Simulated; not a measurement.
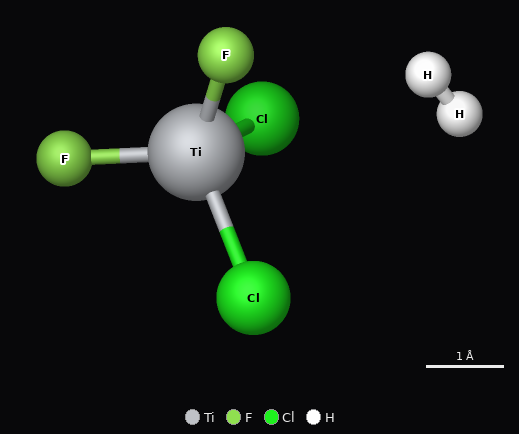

Figure 1. The starting structure (ball-and-stick view, seen at a tilt). Sticks mark near contacts. Bond lengths as drawn: Cl–Ti 2.18 Å, F–Ti 1.73 Å and H–H 0.76 Å.

# Nudged elastic band, with input and output: TiH₂Cl₂F₂

The run: nudged elastic band of TiH₂Cl₂F₂. Method and program: RKS B3LYP-D4/def2-SVP.

It belongs to a series of runs on one base structure; here: band between the two ends.

Input file:
```yaml
crystal:
  periodic: [false, false, false]
  atoms:
    - { symbol: Ti, position_ang: [-0.170157, -0.289635, -0.158139] }
    - { symbol: F, position_ang: [-0.15427, -0.299603, 1.571947] }
    - { symbol: Cl, position_ang: [1.869306, -0.354926, -0.919124] }
    - { symbol: Cl, position_ang: [-1.198489, 1.489735, -0.878199] }
    - { symbol: F, position_ang: [-1.021444, -1.694217, -0.693588] }
    - { symbol: H, position_ang: [1.528685, 2.394371, 1.393681] }
    - { symbol: H, position_ang: [1.225368, 1.943076, 1.924422] }
basis:
  gaussian: { orbitals: def2-SVP }
hamiltonian:
  xc: b3lyp
  dispersion: d4
neb:
  order_check: false
  images: 7
  f_tol: 0.03
  max_iterations: 60
  final_atoms:
    - { symbol: Ti, position_ang: [0.33225621, 0.21855947, -0.1865372] }
    - { symbol: F, position_ang: [-0.52609144, 0.76316153, 1.89622773] }
    - { symbol: Cl, position_ang: [1.81321254, -0.06796308, -1.75114515] }
    - { symbol: Cl, position_ang: [-1.1845624, 1.57709755, -0.99220464] }
    - { symbol: F, position_ang: [-0.14724908, -1.37482739, 0.29547103] }
    - { symbol: H, position_ang: [1.49457813, 0.94252866, 0.81376577] }
    - { symbol: H, position_ang: [0.29685505, 1.13024426, 2.16542245] }
  initial_path:
    images:
      - { positions_ang: [[-0.170157, -0.289635, -0.158139], [-0.15427, -0.299603, 1.571947], [1.869306, -0.354926, -0.919124], [-1.198489, 1.489735, -0.878199], [-1.021444, -1.694217, -0.693588], [1.528685, 2.394371, 1.393681], [1.225368, 1.943076, 1.924422]] }
      - { positions_ang: [[-0.12872493, -0.21847618, -0.11572946], [-0.11079853, -0.21619787, 1.72671458], [1.95738606, -0.27220957, -0.88986603], [-1.18023518, 1.59653277, -0.85862769], [-0.98508283, -1.64742785, -0.6605737], [1.41014924, 2.1921565, 1.19578147], [1.11630517, 1.75442321, 1.84330082]] }
      - { positions_ang: [[-0.08729286, -0.14731737, -0.07331993], [-0.06732705, -0.13279274, 1.88148216], [2.04546611, -0.18949314, -0.86060806], [-1.16198135, 1.70333053, -0.83905638], [-0.94872166, -1.6006387, -0.62755939], [1.29161348, 1.989942, 0.99788195], [1.00724234, 1.56577043, 1.76217964]] }
      - { positions_ang: [[-0.04586079, -0.07615855, -0.03091039], [-0.02385558, -0.04938762, 2.03624975], [2.13354617, -0.10677671, -0.83135009], [-1.14372753, 1.8101283, -0.81948507], [-0.9123605, -1.55384955, -0.59454509], [1.17307771, 1.7877275, 0.79998242], [0.89817952, 1.37711764, 1.68105846]] }
      - { positions_ang: [[-0.00442872, -0.00499974, 0.01149914], [0.01961589, 0.03401751, 2.19101733], [2.22162622, -0.02406028, -0.80209211], [-1.1254737, 1.91692606, -0.79991375], [-0.87599933, -1.5070604, -0.56153078], [1.05454195, 1.585513, 0.6020829], [0.78911669, 1.18846485, 1.59993728]] }
      - { positions_ang: [[0.07974251, 0.05089006, -0.03800994], [-0.11681094, 0.21630352, 2.11731993], [2.1195228, -0.03503598, -1.03935537], [-1.14024588, 1.83196894, -0.84798647], [-0.69381177, -1.47400215, -0.34728033], [1.16455099, 1.42476691, 0.65500362], [0.66605128, 1.1739097, 1.74130857]] }
      - { positions_ang: [[0.16391374, 0.10677986, -0.08751903], [-0.25323777, 0.39858952, 2.04362253], [2.01741938, -0.04601168, -1.27661863], [-1.15501805, 1.74701181, -0.8960592], [-0.51162421, -1.4409439, -0.13302988], [1.27456004, 1.26402083, 0.70792433], [0.54298587, 1.15935456, 1.88267987]] }
      - { positions_ang: [[0.24808498, 0.16266966, -0.13702811], [-0.38966461, 0.58087552, 1.96992513], [1.91531596, -0.05698738, -1.51388189], [-1.16979023, 1.66205468, -0.94413192], [-0.32943664, -1.40788564, 0.08122057], [1.38456908, 1.10327474, 0.76084505], [0.41992046, 1.14479941, 2.02405116]] }
      - { positions_ang: [[0.33225621, 0.21855947, -0.1865372], [-0.52609144, 0.76316153, 1.89622773], [1.81321254, -0.06796308, -1.75114515], [-1.1845624, 1.57709755, -0.99220464], [-0.14724908, -1.37482739, 0.29547103], [1.49457813, 0.94252866, 0.81376577], [0.29685505, 1.13024426, 2.16542245]] }
```

Launch command:
```bash
dft run input.yaml --threads 2 --pin off --max-ram 3072MiB --backend cpu --events-out ev --progress --plain --runs-dir out
```

The program's output:
```
Engine: dft, aarch64-unknown-linux-gnu
Functional definition: B3LYP
  parameter a0 = 0.2
  parameter ax = 0.72
  parameter ac = 0.81
  exchange = (1 - a0 - ax)*slater_x + ax*b88_x + a0*exact_x
  correlation = (1 - ac)*vwn_rpa_c + ac*lyp_c
1124 factors; integrals over basis functions are off by at most 2.5e-4 eV
mean field evaluation 1: about -53613.8629 eV, gradient 5.7e1 eV
mean field evaluation 2: about -53392.9781 eV, gradient 4.0e2 eV
mean field evaluation 4: about -53619.7709 eV, gradient 8.4e0 eV
mean field evaluation 8: about -53619.9334 eV, gradient 2.1e-1 eV
mean field evaluation 16: about -53619.9335 eV, gradient 2.3e-5 eV
mean field -53619.93350250 eV, -1970.4962113207 hartree, gradient 2.2e-5 eV, S^2 0.000000; 0 other end points of the search recorded, 0 dependent functions left out
the calculation of the forces begins
reference -53619.93385788 eV, -1970.4962243807 hartree; 38, 38 occupied and 67, 67 virtual orbitals, 1124 factors
1129 factors; integrals over basis functions are off by at most 1.0e-3 eV
mean field evaluation 32: about -53618.1738 eV, gradient 4.0e-4 eV
mean field -53618.17380159 eV, -1970.4315435048 hartree, gradient 5.1e-5 eV, S^2 0.000000; 0 other end points of the search recorded, 0 dependent functions left out
[... from here on the field's lines of each further geometry are left out, up to the last ...]
NEB iter   1: max|band force component| = 4.143e0 eV/Å  barrier→ = 3.3948 eV  barrier← = 1.6497 eV  Δτ_max = 0.2000 Å  (334 SCF iters)
NEB iter   2: max|band force component| = 3.514e0 eV/Å  barrier→ = 2.0943 eV  barrier← = 0.3493 eV  Δτ_max = 0.2000 Å  (290 SCF iters)
NEB iter   3: max|band force component| = 3.490e0 eV/Å  barrier→ = 2.0110 eV  barrier← = 0.2660 eV  Δτ_max = 0.1978 Å  (254 SCF iters)
NEB iter   4: max|band force component| = 1.732e0 eV/Å  barrier→ = 1.9552 eV  barrier← = 0.2101 eV  Δτ_max = 0.1978 Å  (249 SCF iters)
NEB iter   5: max|band force component| = 1.302e0 eV/Å  barrier→ = 1.9442 eV  barrier← = 0.1992 eV  Δτ_max = 0.1988 Å  (251 SCF iters)
NEB iter   6: max|band force component| = 5.588e-1 eV/Å  barrier→ = 1.9284 eV  barrier← = 0.1834 eV  Δτ_max = 0.1947 Å  (263 SCF iters)
NEB iter   7: max|band force component| = 2.468e-1 eV/Å  barrier→ = 1.9112 eV  barrier← = 0.1662 eV  CI = image 6  Δτ_max = 0.1983 Å  (251 SCF iters)
NEB iter   8: max|band force component| = 2.742e-1 eV/Å  barrier→ = 1.8863 eV  barrier← = 0.1413 eV  CI = image 6  Δτ_max = 0.1004 Å  (245 SCF iters)
NEB iter   9: max|band force component| = 2.444e-1 eV/Å  barrier→ = 1.8781 eV  barrier← = 0.1330 eV  CI = image 6  Δτ_max = 0.1002 Å  (249 SCF iters)
NEB iter  10: max|band force component| = 1.488e-1 eV/Å  barrier→ = 1.8775 eV  barrier← = 0.1324 eV  CI = image 6  Δτ_max = 0.0999 Å  (246 SCF iters)
NEB iter  11: max|band force component| = 1.880e-1 eV/Å  barrier→ = 1.8798 eV  barrier← = 0.1347 eV  CI = image 6  Δτ_max = 0.0500 Å  (248 SCF iters)
NEB iter  12: max|band force component| = 1.542e-1 eV/Å  barrier→ = 1.8760 eV  barrier← = 0.1310 eV  CI = image 6  Δτ_max = 0.0500 Å  (248 SCF iters)
NEB iter  13: max|band force component| = 1.072e-1 eV/Å  barrier→ = 1.8758 eV  barrier← = 0.1308 eV  CI = image 6  Δτ_max = 0.0500 Å  (225 SCF iters)
NEB iter  14: max|band force component| = 9.107e-2 eV/Å  barrier→ = 1.8757 eV  barrier← = 0.1307 eV  CI = image 6  Δτ_max = 0.0500 Å  (226 SCF iters)
NEB iter  15: max|band force component| = 6.409e-2 eV/Å  barrier→ = 1.8757 eV  barrier← = 0.1306 eV  CI = image 6  Δτ_max = 0.0500 Å  (215 SCF iters)
NEB iter  16: max|band force component| = 3.537e-2 eV/Å  barrier→ = 1.8757 eV  barrier← = 0.1306 eV  CI = image 6  Δτ_max = 0.0500 Å  (223 SCF iters)
the calculation of the forces begins
reference -53618.15182555 eV, -1970.4307359004 hartree; 38, 38 occupied and 67, 67 virtual orbitals, 1129 factors
1125 factors; integrals over basis functions are off by at most 1.4e-3 eV
mean field evaluation 1056: about -53618.0802 eV, gradient 1.0e-1 eV
mean field -53618.08023450 eV, -1970.4281049777 hartree, gradient 1.0e-5 eV, S^2 0.000000; 1 other end points of the search recorded, 0 dependent functions left out
the calculation of the forces begins
reference -53618.08059018 eV, -1970.4281180487 hartree; 38, 38 occupied and 67, 67 virtual orbitals, 1125 factors
NEB iter  17: max|band force component| = 2.071e-2 eV/Å  barrier→ = 1.8757 eV  barrier← = 0.1306 eV  CI = image 6  Δτ_max = 0.0000 Å  (421 SCF iters)
```

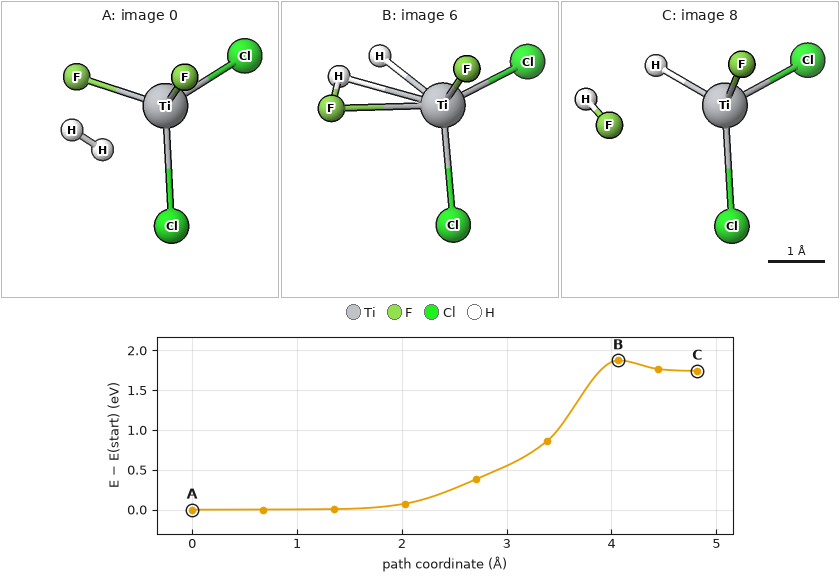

Figure 2. Images of the last band (counted from 0; ball-and-stick, seen at a tilt) above the energy along the path; the line is a cubic interpolation that uses the forces. The highest image is number 6, 1.876 eV above the start and 0.131 eV above the end (the climbing image); the end lies 1.745 eV above the start. The path is 4.82 Å long. The band converged in 17 iterations.

```
Total energy: -53618.34699503 eV, -1970.4379082464 hartree
Atom 0 at     0.194767     0.264082    -0.059026 Å, force    -0.000979     0.001074    -0.002642 eV/Å
Atom 1 at    -0.466510     0.695198     1.870245 Å, force    -0.002865    -0.000335     0.000669 eV/Å
Atom 2 at     1.865955     0.134149    -1.457713 Å, force     0.000618    -0.000409     0.000699 eV/Å
Atom 3 at    -1.230566     1.594628    -1.023874 Å, force     0.000207    -0.000680     0.001522 eV/Å
Atom 4 at    -0.325750    -1.373422     0.091672 Å, force     0.000006    -0.000448     0.000011 eV/Å
Atom 5 at     1.449078     0.938245     1.063846 Å, force     0.000313    -0.000096     0.000251 eV/Å
Atom 6 at     0.592025     0.935921     1.755850 Å, force     0.002701     0.000894    -0.000510 eV/Å
Dipole moment:     0.128164     0.121584     0.138614 e Å
this run last wrote the band of iteration 17 to [file]
```

The last band as extended XYZ (Å, eV, eV/Å):
```
7
Properties=species:S:1:pos:R:3:forces:R:3 image=0 energy=-53620.22231
Ti   -0.1702   -0.2896   -0.1581   -0.0090  -0.0156  -0.0024
F    -0.1543   -0.2996    1.5719    0.0073   0.0111   0.0254
Cl    1.8693   -0.3549   -0.9191   -0.0005   0.0008  -0.0033
Cl   -1.1985    1.4897   -0.8782    0.0010  -0.0001  -0.0034
F    -1.0214   -1.6942   -0.6936    0.0010   0.0030  -0.0164
H     1.5287    2.3944    1.3937    0.0071   0.0115  -0.0099
H     1.2254    1.9431    1.9244   -0.0069  -0.0107   0.0100
7
Properties=species:S:1:pos:R:3:forces:R:3 image=1 energy=-53620.22006
Ti   -0.2550   -0.2556   -0.2002    0.0009   0.0035  -0.0060
F    -0.2818   -0.1152    1.5245   -0.0001  -0.0035   0.0020
Cl    1.7951   -0.1388   -0.9273    0.0004  -0.0017  -0.0001
Cl   -1.4585    1.3334   -1.0754    0.0015   0.0008   0.0003
F    -0.9253   -1.7856   -0.6415   -0.0015  -0.0004   0.0039
H     1.8734    2.2024    1.5463   -0.0011   0.0069   0.0003
H     1.3310    1.9481    2.0145   -0.0001  -0.0055  -0.0004
7
Properties=species:S:1:pos:R:3:forces:R:3 image=2 energy=-53620.21479
Ti   -0.3269   -0.1641   -0.2336    0.0045  -0.0044   0.0111
F    -0.4256    0.1151    1.4707    0.0169   0.0014  -0.0183
Cl    1.7170    0.1037   -0.9462   -0.0140  -0.0037   0.0127
Cl   -1.6617    1.2108   -1.2658   -0.0074  -0.0012  -0.0037
F    -0.8203   -1.7898   -0.5440   -0.0130  -0.0099  -0.0148
H     2.0427    1.8976    1.5917    0.0170   0.0139   0.0160
H     1.5539    1.8154    2.1681   -0.0038   0.0040  -0.0030
7
Properties=species:S:1:pos:R:3:forces:R:3 image=3 energy=-53620.14589
Ti   -0.2850   -0.0093   -0.1774   -0.0637  -0.0524  -0.0522
F    -0.4882    0.3449    1.5063    0.0631  -0.0008  -0.0380
Cl    1.7206    0.3066   -0.9880   -0.0253  -0.0116   0.0535
Cl   -1.6774    1.2356   -1.2897   -0.0570  -0.0330  -0.0399
F    -0.6599   -1.6817   -0.3677   -0.0812  -0.0429  -0.0804
H     2.0033    1.5177    1.5120    0.0917   0.0767   0.0850
H     1.4656    1.4749    2.0456    0.0723   0.0640   0.0720
7
Properties=species:S:1:pos:R:3:forces:R:3 image=4 energy=-53619.83789
Ti   -0.1533    0.1251   -0.0527   -0.1569  -0.0901  -0.0860
F    -0.6102    0.4039    1.6117    0.0357  -0.0669  -0.0802
Cl    1.7923    0.3186   -1.0883   -0.0228   0.0023   0.1536
Cl   -1.4948    1.4035   -1.1798   -0.1152  -0.0679  -0.0944
F    -0.5276   -1.5417   -0.2486   -0.1785  -0.0702  -0.1645
H     1.8111    1.2495    1.3387    0.2026   0.1399   0.1305
H     1.2615    1.2299    1.8599    0.2352   0.1528   0.1410
7
Properties=species:S:1:pos:R:3:forces:R:3 image=5 energy=-53619.35677
Ti    0.0079    0.2315    0.0484   -0.3601  -0.0664   0.1842
F    -0.6678    0.5305    1.6899   -0.3228  -0.2318  -0.3108
Cl    1.8488    0.2452   -1.2436   -0.0819   0.0889   0.3711
Cl   -1.3082    1.5134   -1.1036   -0.1179  -0.0855  -0.1273
F    -0.3752   -1.4407   -0.0406   -0.1924  -0.0932  -0.2031
H     1.5860    1.0603    1.1960    0.2995   0.1777   0.2110
H     0.9875    1.0486    1.6944    0.7756   0.2102  -0.1250
7
Properties=species:S:1:pos:R:3:forces:R:3 image=6 energy=-53618.34664
Ti    0.1948    0.2641   -0.0590   -0.0010   0.0011  -0.0026
F    -0.4665    0.6952    1.8702   -0.0029  -0.0003   0.0007
Cl    1.8660    0.1341   -1.4577    0.0006  -0.0004   0.0007
Cl   -1.2306    1.5946   -1.0239    0.0002  -0.0007   0.0015
F    -0.3257   -1.3734    0.0917    0.0000  -0.0004   0.0000
H     1.4491    0.9382    1.0638    0.0003  -0.0001   0.0003
H     0.5920    0.9359    1.7558    0.0027   0.0009  -0.0005
7
Properties=species:S:1:pos:R:3:forces:R:3 image=7 energy=-53618.45428
Ti    0.2713    0.2435   -0.1427    0.0382  -0.0018  -0.0430
F    -0.4843    0.7476    1.9246   -0.0133   0.0082   0.0228
Cl    1.8558    0.0428   -1.6118    0.0041  -0.0238  -0.0626
Cl   -1.2132    1.5952   -1.0009    0.0166   0.0183   0.0160
F    -0.2541   -1.3697    0.1924    0.0298   0.0022   0.0219
H     1.4570    0.9225    0.9240    0.0008  -0.0179  -0.0522
H     0.4464    1.0069    1.9553   -0.0762   0.0149   0.0971
7
Properties=species:S:1:pos:R:3:forces:R:3 image=8 energy=-53618.47726
Ti    0.3323    0.2186   -0.1865   -0.0003  -0.0101  -0.0037
F    -0.5261    0.7632    1.8962    0.0221   0.0113   0.0035
Cl    1.8132   -0.0680   -1.7511   -0.0056   0.0012   0.0031
Cl   -1.1846    1.5771   -0.9922    0.0020   0.0027  -0.0018
F    -0.1472   -1.3748    0.2955    0.0016  -0.0006  -0.0014
H     1.4946    0.9425    0.8138   -0.0024   0.0064   0.0048
H     0.2969    1.1302    2.1654   -0.0174  -0.0108  -0.0043
```

Key numbers:

```csv
quantity,value
outcome,converged
"highest image above the start",1.876 eV
"highest image above the end",0.131 eV
hardware,"2 threads of Arm Neoverse V1, 24 GiB of memory available, shared host"
wall time,7.8 min (CPU time 15 min)
peak memory,0.27 GiB
```

Notes:

Whether the highest image is a saddle point, and of what order, was not checked.
